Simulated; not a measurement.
BrGeH₃···H₂O

```yaml
atoms:
  - { symbol: Ge, position_ang: [0.4528, -0.2592, -0.4401] }
  - { symbol: O, position_ang: [-0.6901, -0.1117, 2.4928] }
  - { symbol: H, position_ang: [-1.2064, -0.9293, 2.4578] }
  - { symbol: H, position_ang: [1.0455, -0.3660, -1.8594] }
  - { symbol: H, position_ang: [0.6413, 1.1475, 0.1323] }
  - { symbol: H, position_ang: [-0.9976, -0.7564, -0.4215] }
  - { symbol: Br, position_ang: [1.7375, -1.7502, 0.8530] }
  - { symbol: H, position_ang: [0.2053, -0.4394, 2.6662] }
```

Level of theory: RKS B3LYP-D4/def2-SVP.

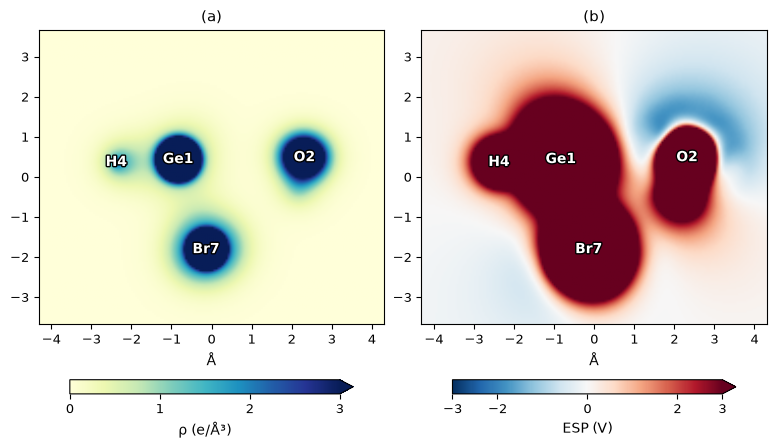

Figure 1. (a) total electron density; (b) electrostatic potential on the plane of atoms H4, Ge1 and Br7.

> What does the map show?

- The plane passes through Ge, O, H and Br nuclei.
- Ge1···O2 (3.15 Å): the density falls to about 0.07 e/Å³ on the way.
- Ge–Br (2.35 Å): ρ is about 0.6 e/Å³ halfway.
- Ge–H (1.54 Å): the density is about 1.1 e/Å³ at the midpoint.
- Outside the dense part of the complex the potential is most negative (−1.9 V) near O2.

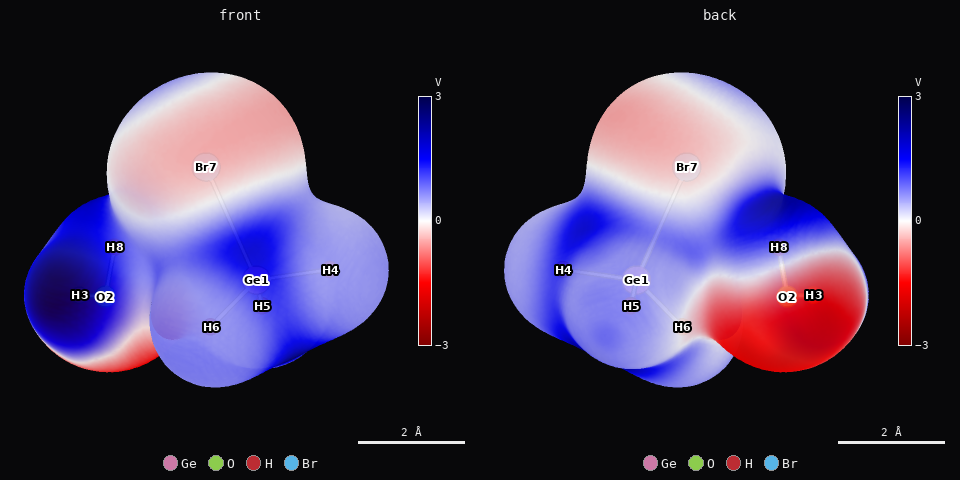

Figure 2. The electrostatic potential painted on the density surface at 0.004 e/bohr³, seen from the front and from behind; the colour scale runs from red (negative) to blue (positive).

> Which sites attract a positive test charge, and which a negative one?

A positive charge is drawn to the negative regions and a negative charge to the positive ones. The most negative region (about −1.9 V) lies over O2, the most positive (about +2.8 V) over H3. Br7 shows a σ-hole: about +0.6 V at the tip opposite its bond, against about 0.0 V on its flanks. O2 is a likely acceptor of a hydrogen bond.

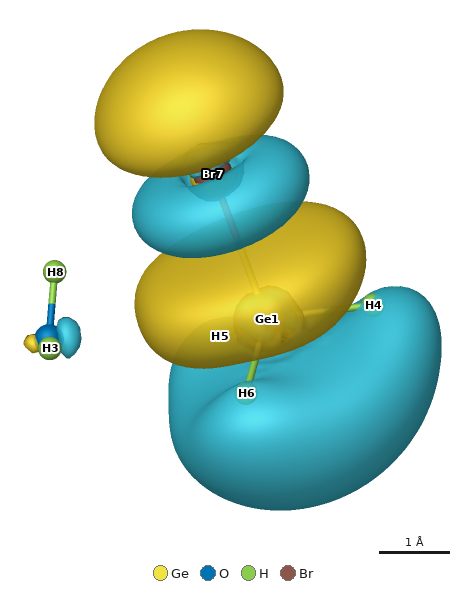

Figure 3. The LUMO at ±0.06 Å⁻³ᐟ² (yellow and cyan are the two phases), seen at a tilt.

> Where does this orbital lie, and at what energy?

By Hirshfeld shares it lies mainly on Ge1 (about 50 %) and Br7 (about 35 %). Its energy is −0.81 eV.

A run of the B3LYP-D4/def2-SVP relaxation behind this (8 atoms in its input) took 20 s on 2 threads of Intel Xeon Platinum 8259CL (Skylake/Cascade Lake), with a peak memory of 0.27 GiB. Command: `dft run input.yaml --threads 2 --pin off --max-ram 3072MiB --backend cpu --events-out ev --progress --plain --runs-dir out`. The host was shared, and the program was a development build.
